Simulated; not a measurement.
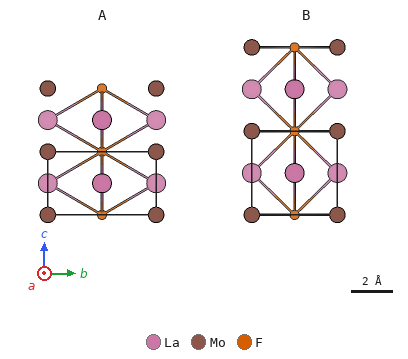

Two geometries of solid La2MoF (a generated structure, set up in P4/mmm) (coarse preliminary run), drawn at one scale. One is the start of a relaxation, the other its converged end. Style: ball-and-stick. Shown: the cell of the calculation, repeated 1 × 1 × 2 with one cell outlined, along the a axis.

Theory: DFT PBE, scalar-relativistic, plane waves, PAW. Set-up: plane-wave cutoff 420 eV; k-point mesh 4 × 4 × 4; occupations gaussian; smearing width 0.1 eV; collinear spin; cell and atoms relaxed; force threshold 0.04 eV/Å; at most 70 steps.

Q: Which of the two is the end point?

A: Structure A is the relaxed one. No atom moves by more than 0.005 Å relative to the cell. Cell: a = b 4.231 → 5.356 Å (+26.6 %), c 4.139 → 3.123 Å (−24.5 %). Volume +20.9 %. Near-neighbour distances that change, for instance: La–La 4.139 → 3.123 Å, F–Mo 2.992 → 3.787 Å, La–La 2.992 → 3.787 Å, La–Mo 2.960 → 3.100 Å. Among the angles between lasting bonds that change: F–La–F 88.7° → 60.5°, F–La–F 91.3° → 119.5°. The space group stays P4/mmm (No. 123). Over 14 accepted moves (18 points after the start) the energy falls by 771 meV per atom. All forces vanish by symmetry, so only the cell relaxes. The pressure goes from 11.40 to 0.05 GPa. The line search rejected the trial step at point 14 of the run. At 3 points the geometry stayed and the basis and grid were re-selected for the new cell (energy shift of 56.3 meV per atom at most each time). The program noted that the starting moments weren't kept. The run may lie on a higher electronic state than the lowest, so the end point isn't shown to be the ground-state structure. Cost: 3.3 min on 1 thread of Arm Neoverse V1 (shared host), peak memory 0.42 GiB.

Limits of the set-up: the k-point mesh is coarse for a cell with partly filled bands.
